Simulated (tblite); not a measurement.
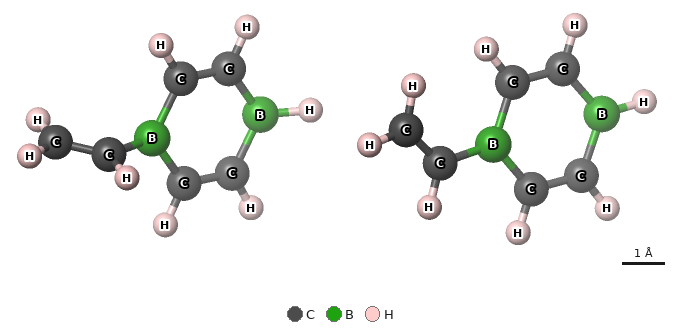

Two geometries of C$_{6}$H$_{8}$B$_{2}$, drawn at one scale. One is the start of a relaxation, the other its converged end. A ball-and-stick model, seen at a tilt.

Computed with GFN2-xTB geometry optimisation, gas phase (tblite 0.8.0). 

Which geometry has the lower energy?

The right one is the relaxed one. After 120 geometry steps the energy has fallen by 39.9 kJ/mol. The atom that moves furthest after the best rigid fit is an H atom (1.73 Å). Largest moves by element: H 1.73 Å, C 0.53 Å, B 0.16 Å. Some distances before and after: B–H 1.211 → 1.173 Å, C–H 1.115 → 1.080 Å, B–C 1.585 → 1.560 Å, C–C 1.324 → 1.346 Å. Bond angles that change, for instance: C–C–H 116.0° → 122.8°, H–C–H 122.1° → 115.4°, C–C–H 122.1° → 116.5°. Among other motions, torsion angles change about B–C by about 80°. The run took 1.2 s on 1 thread of Arm Neoverse N1, on a shared host.
